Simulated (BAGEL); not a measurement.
**One shape, several levels: H2 (hydrogen)**

Aim: a comparison of 3 runs (B3LYP/aug-cc-pVTZ, PBE0/aug-cc-pVTZ, RI-MP2/aug-cc-pVTZ) of H2 (hydrogen). 

Program for the calculation: BAGEL 1.2.2.

17 further runs of the same task are left out: 13 that didn't finish, 4 set aside as unsound or not needed.

## 1. Starting point

The species is H2 (2 atoms), meant as a singlet with charge 0. SMILES: `[H][H]`. The shape is that of a PBE0-D4/def2-TZVP optimisation.

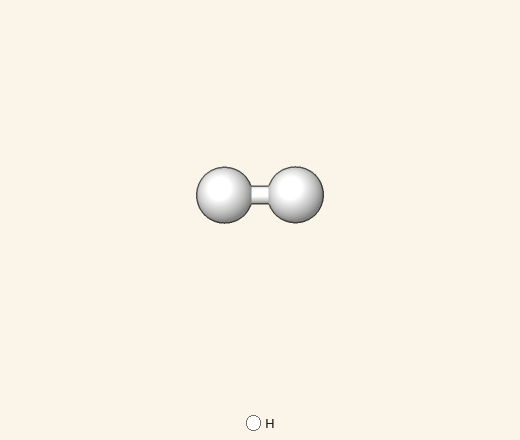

Viewed from a chosen angle; hydrogen white.

## 2. A single-point energy at B3LYP/aug-cc-pVTZ (density fitting with qzvpp-jkfit) (run 1)

dft.json

```json
{ "bagel": [

{
  "title": "molecule",
  "basis": "aug-cc-pvtz.json",
  "df_basis": "qzvpp-jkfit",
  "angstrom": true,
  "geometry": [
    { "atom": "H", "xyz": [    0.319300,   -0.099200,    0.165500 ] },
    { "atom": "H", "xyz": [   -0.319300,    0.099200,   -0.165500 ] }
  ]
},
{ "title": "ks", "xc_func": "b3lyp" },
{ "title": "print", "file": "orbitals.molden", "orbitals": true }

]}
```

The basis set aug-cc-pVTZ is read from a file made from the Basis Set Exchange's data (not shown).

The run is started by

```bash
BAGEL_NUM_THREADS=1 BAGEL dft.json > dft.out
```

What it wrote:

```text
* using 1 threads per process

  ===============================================================
  ===============================================================

  *** Geometry ***

  { "atom" : "H", "xyz" : [      0.603390,     -0.187461,      0.312750 ] },
  { "atom" : "H", "xyz" : [     -0.603390,      0.187461,     -0.312750 ] },

  Number of auxiliary basis functions:       36

  Since a DF basis is specified, we compute 2- and 3-index integrals:
    o Being stored without compression. Storage requirement is 0.001 GB

  Number of basis functions:       46
  Number of electrons      :        2

    * METHOD: MOLECULE                             0.01

  *** Kohn-Sham DFT ***

    * Removing 1266 points whose weight is below 1.00e-10
    * Grid points: 28546

  === Nuclear Repulsion ===
     0.7092142410

       - DIIS with orbital gradients will be used.

  === KS iteration (b3lyp / aug-cc-pvtz.json) ===
      0         -1.12009134          0.03362771           0.02
      1         -1.17727831          0.00730425           0.02
      2         -1.17990422          0.00162842           0.02
      3         -1.18003909          0.00000514           0.02
      4         -1.18003909          0.00000041           0.02
      5         -1.18003909          0.00000000           0.02
    * SCF iteration converged.

    * Permanent dipole moment:
           (    0.000000,    -0.000000,     0.000000) a.u.

    * METHOD: KS                                   0.18

    * METHOD: PRINT                                0.00

  ===============================================================
```

It took 0.48 s on 1 thread of Intel Xeon 6975P-C (Granite Rapids), shared host.

## 3. A single-point energy at PBE0/aug-cc-pVTZ (density fitting with qzvpp-jkfit) (run 2)

input.json

```json
{ "bagel": [

{
  "title": "molecule",
  "basis": "aug-cc-pvtz.json",
  "df_basis": "qzvpp-jkfit",
  "angstrom": true,
  "geometry": [
    { "atom": "H", "xyz": [       0.319300,      -0.099200,       0.165500 ] },
    { "atom": "H", "xyz": [      -0.319300,       0.099200,      -0.165500 ] }
  ]
},

{ "title": "ks", "xc_func": "pbe0" },

{ "title": "print", "file": "orbitals.molden", "orbitals": true }

]}
```

The basis set aug-cc-pVTZ is read from a file made from the Basis Set Exchange's data (not shown).

The run is started by

```bash
BAGEL_NUM_THREADS=1 BAGEL input.json > input.out
```

What it wrote:

```text
* using 1 threads per process

  ===============================================================
  ===============================================================

  *** Geometry ***

  { "atom" : "H", "xyz" : [      0.603390,     -0.187461,      0.312750 ] },
  { "atom" : "H", "xyz" : [     -0.603390,      0.187461,     -0.312750 ] },

  Number of auxiliary basis functions:       36

  Since a DF basis is specified, we compute 2- and 3-index integrals:
    o Being stored without compression. Storage requirement is 0.001 GB

  Number of basis functions:       46
  Number of electrons      :        2

    * METHOD: MOLECULE                             0.01

  *** Kohn-Sham DFT ***

    * Removing 1266 points whose weight is below 1.00e-10
    * Grid points: 28546

  === Nuclear Repulsion ===
     0.7092142410

       - DIIS with orbital gradients will be used.

  === KS iteration (pbe0 / aug-cc-pvtz.json) ===
      0         -1.10957452          0.03345013           0.03
      1         -1.16713242          0.00542690           0.02
      2         -1.16848032          0.00086866           0.02
      3         -1.16851600          0.00000167           0.02
      4         -1.16851600          0.00000013           0.02
      5         -1.16851600          0.00000000           0.02
    * SCF iteration converged.

    * Permanent dipole moment:
           (    0.000000,     0.000000,    -0.000000) a.u.

    * METHOD: KS                                   0.18

    * METHOD: PRINT                                0.00

  ===============================================================
```

Wall time 0.48 s (1 thread of Intel Xeon 6975P-C (Granite Rapids), shared host); peak memory 0.09 GiB.

## 4. A single-point energy at RI-MP2/aug-cc-pVTZ (density fitting with qzvpp-jkfit) (run 3)

Edit input.json of step 3 so:

```diff
@@ -13,5 +13,10 @@
 
-{ "title": "ks", "xc_func": "pbe0" },
+{
+  "title": "hf"
+},
 
-{ "title": "print", "file": "orbitals.molden", "orbitals": true }
+{
+  "title": "mp2",
+  "frozen": false
+}
```

The basis set aug-cc-pVTZ is read from a file made from the Basis Set Exchange's data (not shown).

The run is started by

```bash
BAGEL_NUM_THREADS=1 BAGEL input.json > input.out
```

What it wrote:

```text
* using 1 threads per process

  ===============================================================
  ===============================================================

  *** Geometry ***

  { "atom" : "H", "xyz" : [      0.603390,     -0.187461,      0.312750 ] },
  { "atom" : "H", "xyz" : [     -0.603390,      0.187461,     -0.312750 ] },

  Number of auxiliary basis functions:       36

  Since a DF basis is specified, we compute 2- and 3-index integrals:
    o Being stored without compression. Storage requirement is 0.001 GB

  Number of basis functions:       46
  Number of electrons      :        2

    * METHOD: MOLECULE                             0.01

  *** RHF ***

  === Nuclear Repulsion ===
     0.7092142410

      * DIIS with orbital gradients will be used.

  === RHF iteration (aug-cc-pvtz.json) ===
      0         -1.11829126          0.01504740           0.00
      1         -1.13249528          0.00203487           0.00
      2         -1.13296340          0.00018597           0.00
      3         -1.13296898          0.00000861           0.00
      4         -1.13296899          0.00000044           0.00
      5         -1.13296899          0.00000003           0.00
      6         -1.13296899          0.00000000           0.00
    * SCF iteration converged.

    * Permanent dipole moment:
           (    0.000000,     0.000000,     0.000000) a.u.

    * METHOD: HF                                   0.01

  *** RHF ***

  === Nuclear Repulsion ===
     0.7092142410

      * DIIS with orbital gradients will be used.

  === RHF iteration (aug-cc-pvtz.json) ===
      0         -1.13296899          0.00000000           0.00
    * SCF iteration converged.

    * Permanent dipole moment:
           (   -0.000000,     0.000000,    -0.000000) a.u.

  === DF-MP2 calculation ===

    * 3-index integral transformation done
    * assembly done

      MP2 correlation energy:   -0.0313092641      0.00

      MP2 total energy:         -1.1642782584

    * METHOD: MP2                                  0.00

  ===============================================================
```

Wall time 0.3 s (1 thread of Intel Xeon 6975P-C (Granite Rapids), shared host).

## 5. All runs side by side

```csv
run,level,frozen core orbitals,energy (Eh),dipole moment (D),HOMO energy (eV),LUMO energy (eV),wall time
1,B3LYP/aug-cc-pVTZ (density fitting with qzvpp-jkfit),–,-1.180039,0.00,-11.79,0.42,0.48 s
2,PBE0/aug-cc-pVTZ (density fitting with qzvpp-jkfit),–,-1.168516,0.00,-11.97,0.70,0.48 s
3,RI-MP2/aug-cc-pVTZ (density fitting with qzvpp-jkfit),0,-1.164278,–,–,–,0.3 s
```

## 6. What came out

```
                 quantity        value
      run 3: total energy  -1.16428 Eh
run 3: correlation energy    -31.3 mEh
```

Totals of different functionals can't be ranked against each other. All runs together took 1.3 s, the longest 0.48 s.
